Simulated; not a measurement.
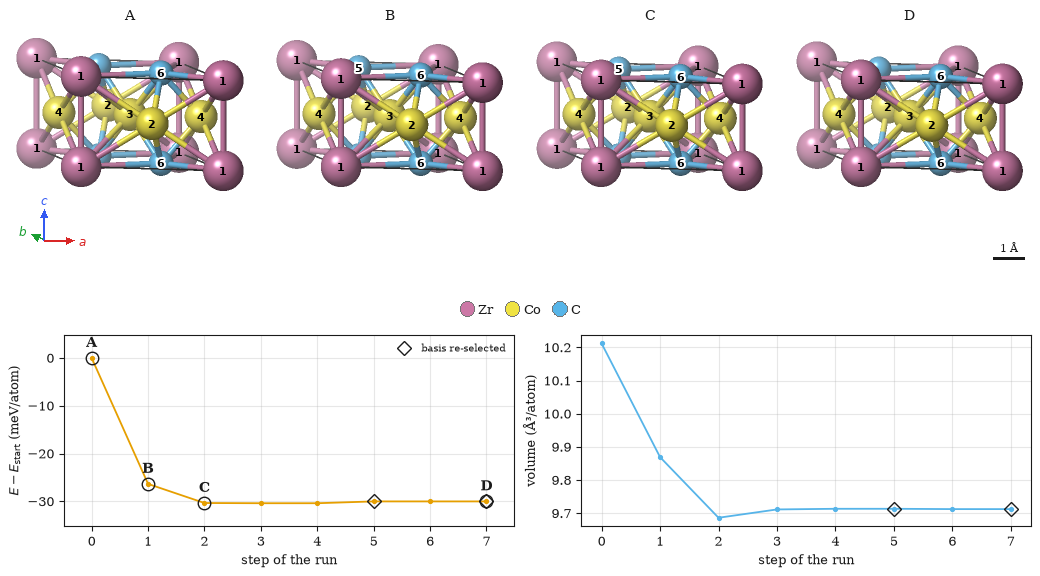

Frames of a relaxation of a crystal of ZrCo$_{3}$C$_{2}$ (a generated structure, set up in P6/mmm), marked on the history of the run. The picture is a ball-and-stick view of the cell of the calculation, reduced to other axes, seen slightly off an axis. Lengths and directions refer to the drawn axes.

The calculation used DFT, PAW plane waves, r2SCAN.

Input
```yaml
crystal:
  lattice:
    - [2.417764, 4.187689, 0.0]
    - [-2.417764, 4.187689, 0.0]
    - [0.0, 0.0, 3.02581]
  atoms:
    - { symbol: Zr, position: [0.0, 0.0, 0.0] }
    - { symbol: Co, position: [0.5, 0.5, 0.5] }
    - { symbol: Co, position: [0.5, 0.0, 0.5] }
    - { symbol: Co, position: [0.0, 0.5, 0.5] }
    - { symbol: C, position: [0.3333, 0.3334, 0.0] }
    - { symbol: C, position: [0.6666, 0.6667, 0.0] }
  symmetry: { tolerance: 0.0003 }
kpoints:
  mp_grid: { grid: [4, 4, 6], shift: [0, 0, 0] }
magnetization:
  spin_polarized: false
scf:
  occupations: { method: gaussian, width: 0.0871 }
  eigensolver: { kind: davidson }
hamiltonian:
  pseudopotentials: { kind: paw }
  xc: r2scan
basis:
  ecutwfc: 500
  precision: f64
output:
  forces: true
  stress: true
  eigenvalues: true
relax:
  max_steps: 40
  cell: {}
```

Command:
```bash
dft run input.yaml --threads 1 --pin off --max-ram 2560MiB --backend cpu --events-out ev --progress --plain --runs-dir out
```

### What happens along the run?

The atoms keep their places relative to the cell (all moves are under 0.005 Å). The drawn cell changes as follows: a = b 4.836 → 4.807 Å (−0.6 %), c 3.026 → 2.912 Å (−3.7 %); the volume changes by −4.9 %. Among the contacts that change: Zr1–Zr1 3.026 → 2.912 Å, Co2–C5 2.058 → 2.011 Å, Zr1–Co2 2.852 → 2.810 Å, Zr1–C5 2.792 → 2.775 Å. The space group stays P6/mmm (No. 191). After 5 accepted moves (7 points after the start) the energy has fallen by 30.0 meV per atom. All forces vanish by symmetry, so only the cell relaxes. The pressure goes from −13.68 to 0.00 GPa. The SCF was repeated twice at an unchanged geometry on a basis and grid sized afresh for the cell, which shifted the energy by 0.4 meV per atom at most. Cost: 66 s on 1 thread of Arm Neoverse V2, on a shared host, peak memory 0.52 GiB. Energy changes below include the shifts from bases selected anew. From step 0 to 1: volume −3.4 %, energy −26.3 meV per atom. From step 1 to 2: volume −1.9 %, energy −4.0 meV per atom. From step 2 to 7: volume +0.3 %, energy +0.3 meV per atom.

```json
{"step": "0", "E − E(0), meV/atom": "0.00", "pressure, GPa": "-13.68", "volume, Å³/atom": "10.212", "note": ""}
{"step": "1", "E − E(0), meV/atom": "-26.35", "pressure, GPa": "-4.79", "volume, Å³/atom": "9.869", "note": ""}
{"step": "2", "E − E(0), meV/atom": "-30.34", "pressure, GPa": "0.83", "volume, Å³/atom": "9.687", "note": ""}
{"step": "3", "E − E(0), meV/atom": "-30.38", "pressure, GPa": "0.05", "volume, Å³/atom": "9.712", "note": ""}
{"step": "4", "E − E(0), meV/atom": "-30.38", "pressure, GPa": "0.00", "volume, Å³/atom": "9.714", "note": ""}
{"step": "5", "E − E(0), meV/atom": "-30.00", "pressure, GPa": "-0.03", "volume, Å³/atom": "9.714", "note": "same geometry, new basis"}
{"step": "6", "E − E(0), meV/atom": "-30.00", "pressure, GPa": "0.00", "volume, Å³/atom": "9.713", "note": ""}
{"step": "7", "E − E(0), meV/atom": "-30.00", "pressure, GPa": "0.00", "volume, Å³/atom": "9.713", "note": "same geometry, new basis"}
```
